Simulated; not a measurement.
# A thicker film of GaP (110) from two thinner ones

In a field along its normal an insulating film takes a dipole p. Written as a length, p/(ε₀AE), it should grow by 1 − 1/ε for each ångström added.

How it was computed: unnamed code, plane waves with PAW datasets (the program's set soft_2), PBEsol; zincblende films relaxed at a bulk in-plane lattice constant near the measured one, then held in weak fields of both signs with a dipole correction (A is the cell's area, E the outer field).

```tsv
run	distance between the outer atoms (Å)	p/(ε₀AE) (Å)
5 units	8.082	9.413
8 units	13.854	14.654
12 units	21.535	?
```

Q: Estimate the withheld value from the rows shown.

Two rows fix a line: slope = (14.654 − 9.413) / (13.854 − 8.082) = 0.9080, intercept 2.0746. That slope means ε = 1/(1 − 0.9080) = 10.87. At 21.535 it gives 0.9080 × 21.535 + 2.0746 = 21.628 Å, beyond the rows fitted. Rounding of the rows alone allows about ±0.003 Å there; two rows can't show whether the line holds.

The run itself gives 21.611 Å: a miss of −0.017 Å, or 0.1 % of the value. The length is met to within 1 %, though ε is more sensitive than the length: the two thickest films give ε = 10.61.

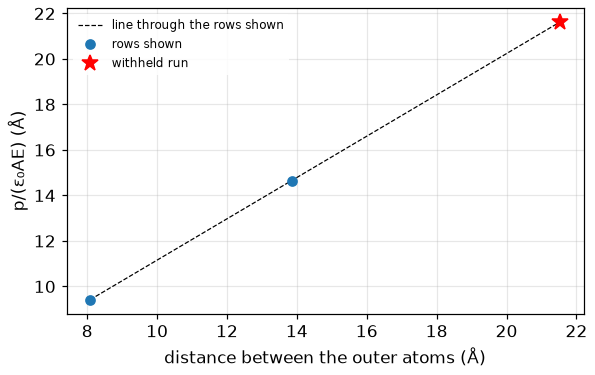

The fit and the withheld run.

Caveats: This is the electronic response alone. A unit is one step of the cut along the normal (a plane, a pair of planes or a cell), and the layers relax along it, away from their bulk spacing where the functional's lattice constant differs from the one held.

Wall times in the study that this comes from, which may hold more runs than are used here (PBEsol, GaP, k-mesh 8×6×1, cutoff 420 eV), all on 4 threads of Arm Neoverse V1, shared host:

| run | atoms | runs | wall time |
| --- | --- | --- | --- |
| relaxation of atoms | 10 | 3 | 49 s to 1.8 min each |
| SCF | 10 | 3 | 24 to 27 s each |
| relaxation of atoms | 16 | 1 | 4.1 min |
| SCF | 16 | 3 | 58 to 66 s each |
| relaxation of atoms | 24 | 3 | 4.3 to 9.3 min each |
| SCF and DOS | 24 | 1 | 2.3 min |
| SCF | 24 | 2 | 2.4 min each |

[Logs are printed without paths, hosts, clocks, repeated set-up lines and the standing remarks that a program may print on its own settings, such as how far it seeks lower states.]
